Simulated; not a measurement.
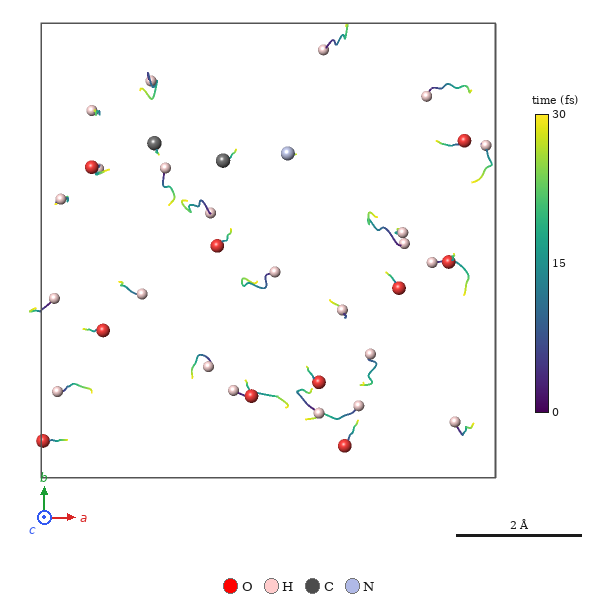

A Born-Oppenheimer molecular dynamics run of a periodic cell with 10 H2O + 1 CH3CN at 0.949 g/cm³, 30 fs long. It starts from the last geometry of an earlier run, with fresh velocities. Lines trace each atom's path, coloured by time; spheres stand at the starting positions. Seen along the c axis in the simulation cell.

Computed with DFT r2SCAN-D3(BJ), scalar-relativistic, plane waves, PAW. Run with plane-wave cutoff 500 eV; k-point mesh 1 × 1 × 1; Fermi-Dirac smearing 0.02 eV; low-accuracy preset; constant energy (NVE); velocities drawn for 700 K; time step 0.5 fs.

The input:
```yaml
accuracy: low
crystal:
  lattice:
    - [7.287362, 0.0, 0.0]
    - [0.0, 7.287362, 0.0]
    - [0.0, 0.0, 7.287362]
  atoms:
    - { symbol: O, position: [0.00439785, 0.08110166, 0.81970463] }
    - { symbol: H, position: [0.03618749, 0.18981628, 0.8926668] }
    - { symbol: H, position: [-0.08888413, 0.12309786, 0.73458324] }
    - { symbol: O, position: [0.61157902, 0.21020477, -0.03694689] }
    - { symbol: H, position: [0.72489738, 0.27231891, -0.04698252] }
    - { symbol: H, position: [0.61179437, 0.14220169, -0.15287088] }
    - { symbol: O, position: [0.46307195, 0.17987191, 0.29629448] }
    - { symbol: H, position: [0.36844788, 0.24477096, 0.36362754] }
    - { symbol: H, position: [0.42357262, 0.19220361, 0.15252542] }
    - { symbol: O, position: [0.11162341, 0.68370858, 0.85098655] }
    - { symbol: H, position: [0.11170057, 0.80832243, 0.79627619] }
    - { symbol: H, position: [0.04348405, 0.61336226, 0.76647774] }
    - { symbol: O, position: [0.66842088, 0.07032925, 0.66523444] }
    - { symbol: H, position: [0.69919474, 0.15848104, 0.57657395] }
    - { symbol: H, position: [0.62159467, -0.05816621, 0.61570166] }
    - { symbol: O, position: [0.13651546, 0.32428248, 0.15770926] }
    - { symbol: H, position: [0.02933061, 0.39484716, 0.1898348] }
    - { symbol: H, position: [0.22252773, 0.40459307, 0.09644696] }
    - { symbol: O, position: [0.38788813, 0.51039747, 1.01648742] }
    - { symbol: H, position: [0.37306726, 0.5829196, 0.89764271] }
    - { symbol: H, position: [0.51482985, 0.45296818, 0.99674332] }
    - { symbol: O, position: [0.8972884, 0.47506481, 0.63179289] }
    - { symbol: H, position: [0.86072195, 0.47374877, 0.50110029] }
    - { symbol: H, position: [0.79608725, 0.53956442, 0.69959881] }
    - { symbol: O, position: [0.93182267, 0.74184285, 0.12642628] }
    - { symbol: H, position: [0.97913945, 0.73160905, -0.00310981] }
    - { symbol: H, position: [0.84868759, 0.83962963, 0.12693938] }
    - { symbol: O, position: [0.78769934, 0.41749145, 0.25209294] }
    - { symbol: H, position: [0.79954777, 0.51549012, 0.15563045] }
    - { symbol: H, position: [0.6631264, 0.36912339, 0.26401048] }
    - { symbol: C, position: [0.249483, 0.73634226, 0.37672782] }
    - { symbol: C, position: [0.40054244, 0.69809475, 0.50379081] }
    - { symbol: "N", position: [0.54295587, 0.71386717, 0.57509539] }
    - { symbol: H, position: [0.24194712, 0.87348088, 0.35765106] }
    - { symbol: H, position: [0.27378404, 0.68181142, 0.23824432] }
    - { symbol: H, position: [0.12686733, 0.6796915, 0.43162682] }
basis:
  ecutwfc: 500.0
kpoints:
  mp_grid: { grid: [1, 1, 1] }
hamiltonian:
  xc: r2scan
  dispersion: d3bj
scf:
  occupations: { method: fermi_dirac, width: 0.02 }
  lower_state_search: "off"
md:
  timestep: 0.5
  n_steps: 60
  ensemble: nve
  temperature: 700.0
  initial_velocities: maxwell_boltzmann
  seed: 207490
```

Command:
```bash
dft run input.yaml --threads 1 --pin off --max-ram 3072MiB --backend cpu --events-out ev --progress --plain --runs-dir out
```

> Describe the motion.

Root-mean-square distances from the starting positions over the second half, with the common drift of all atoms taken out: H 0.56 Å, O 0.28 Å, C 0.21 Å, N 0.10 Å. The heavy atoms stay within a fraction of a molecule's size of their starting places; so short a run doesn't tell a liquid from a solid. The total energy stays between −0.23 and 0.27 meV per atom of its start. A straight-line fit has a slope that amounts to +0.057 meV per atom over 30 fs (under 0.1 % of the mean kinetic energy), and the ripple about it is 1.5 % of the kinetic energy's fluctuation. With a drift under 2 % and a ripple under 7 %, the integration is accurate.

Limits of the set-up: the program's low-accuracy preset was used; the periodic images lie only 7.3 Å apart, so the values are limited by the cell's size.

The r2SCAN-D3(BJ) dynamics run behind this (36 atoms in its input) took 12 min on one thread of Arm Neoverse V2, with a peak memory of 0.7 GiB. The host was shared, so the time is rough. The program was a development build.
